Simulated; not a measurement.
```sh
dft run in.yaml --threads 2 --pin off --events-out ev --progress --plain --max-ram 4352MiB
```

```yaml
crystal:
  periodic: [false, false, false]
  atoms:
    - {symbol: Cl, position_ang: [-1.446505, -0.345914, -1.238737]}
    - {symbol: C, position_ang: [-2.468030, -1.099464, -2.178106]}
    - {symbol: Te, position_ang: [0.955528, 0.783082, 1.371089]}
    - {symbol: H, position_ang: [-0.913201, -0.972580, 0.042277]}
    - {symbol: H, position_ang: [2.060814, 1.947671, 0.949028]}
    - {symbol: H, position_ang: [2.000668, -0.400070, 0.873947]}
basis:
  gaussian: {orbitals: def2-TZVPP}
hamiltonian: {xc: {name: wB97M-V}}
```

Work out the structure from the coordinates.

The species is CH3ClTe. Judged by distances it falls into 2 fragments: CHCl, H2Te. Coordination: 1 Cl bent; 1 Te bent.

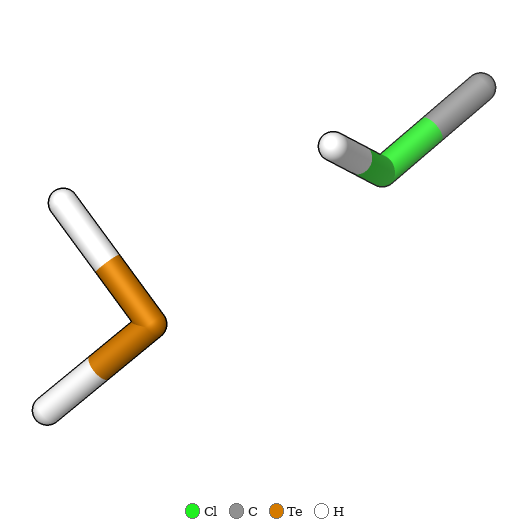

The wB97M-V/def2-TZVPP run behind this (6 atoms in its input) needed 9 s (wall time) on 2 threads of Arm Neoverse V2. The host was shared with other jobs. The program was a development build.
